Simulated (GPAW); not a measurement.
# Pt chain with one bond drawn out by 0.2 Å: current against bias, fitted and tested on a withheld row

System: Pt chain with one bond drawn out by 0.2 Å, 14 Pt in the cell. Cell as run: a = 9.000, b = 9.000, c = 33.800 Å, angles 90.0, 90.0, 90.0°, 14 atoms. From the study “Conductance along a series: a Pt chain with one bond drawn out”.

Method: GPAW LCAO, PAW setups; Landauer transmission from Green's functions with principal layers (ASE), zero bias; GPAW LCAO, PAW setups; Landauer transmission from Green's functions with principal layers (ASE), zero bias (GPAW 26.7.0). Settings shared by all rows: stretch 0.2 Å, DZP basis, PBE, grid spacing 0.2 Å, smearing width 0.1 eV, energies (-2, 2, 0.05) eV, broadening 0.0001 eV, 10 k-points along the leads, period 12 Å, temperature 77 K. The geometry was built from estimated bond lengths and not relaxed, so the numbers describe this model structure. The run had no spin polarisation, so a magnetic state, which chains and small molecules with open shells often have, wasn't tested. Spin-orbit coupling is left out, which matters for the heavy atoms here. The currents use the zero-bias T(E) throughout, which holds only while the bias is small against the distance to the nearest feature. Atomic orbitals end short of the vacuum, so tunnelling across a wide gap comes out too low.

Current through one cell, from the zero-bias transmission, 0.2. The runs together.

Results; the value marked ? is withheld:

| bias (V) | current (μA) |
| --- | --- |
| 0.1 | 30.1 |
| 0.2 | 60.1 |
| 0.5 | ? |
| 1 | 310.7 |
| 1.5 | 458.0 |
| 2 | 563.4 |

**Question.** Fit the rows given and predict the current at bias = 0.5 V.

**Law.** With a transmission fixed at zero bias and a window split evenly, the current is odd in the bias: the first term is the conductance and the next ones follow the change of the transmission across the window. In symbols, I = c1 V + c3 V³ + c5 V⁵, with current in μA.

**Fit.** Least squares on 5 rows gives c1 = 306.062, c3 = 7.3251 and c5 = -3.3557.

| bias (V) | computed | fit | computed − fit |
| --- | --- | --- | --- |
| 0.1 | 30.1 | 30.61 | -0.51 |
| 0.2 | 60.1 | 61.27 | -1.17 |
| 1 | 310.7 | 310.03 | 0.67 |
| 1.5 | 458.0 | 458.33 | -0.33 |
| 2 | 563.4 | 563.34 | 0.06 |

In this fit the linear term is a conductance of 3.95 G₀ (G₀ = 77.48 μS).

**Prediction.** At bias = 0.5 V the law predicts 153.84 μA. The computed value is 149.1 μA, 4.74 below the prediction (3.1 % of it). The row lies between fitted rows, so this is an interpolation. The miss is 7.2 times the rms residual of the fit, 0.66.

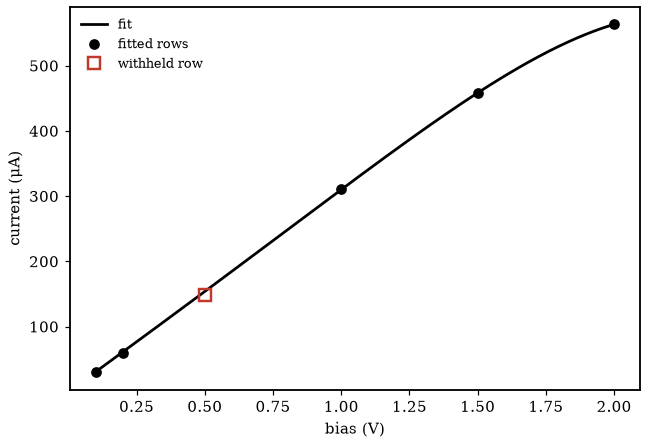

The rows, the fitted law and the withheld row.

Measured cost: 1.9 min on 1 thread of Arm Neoverse V2, shared host (GPAW, transmission, PBE, LCAO, Pt, 14 atoms, k-mesh 1×1×3, basis dzp, transverse mesh 1×1).

[Hosts, paths, dates, database ids (printed as entryN), source tags and the programs' standing remarks are cut or masked in the printed files.]
